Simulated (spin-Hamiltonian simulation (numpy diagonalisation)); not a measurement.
# A spin-3/2 vacancy: resonance fields against angle

Each point is a computed resonance of a vacancy with spin 3/2 at 34 GHz for one direction of the field in the zy plane; larger points absorb more strongly. Spin S = 3/2; g = 2.0036; D = 108 MHz. Nuclei are left out.

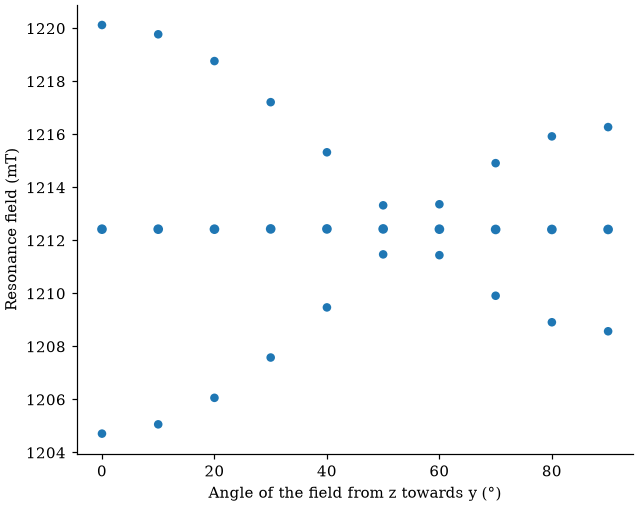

A spin of 3/2 has three allowed transitions in a strong field. With the field along z the lines run from 1204.7 to 1220.1 mT. Among the angles drawn the pattern is narrowest at 50°, near the magic angle of 54.7° at which 3 cos²θ − 1, and with it the first-order shift by D, vanishes.
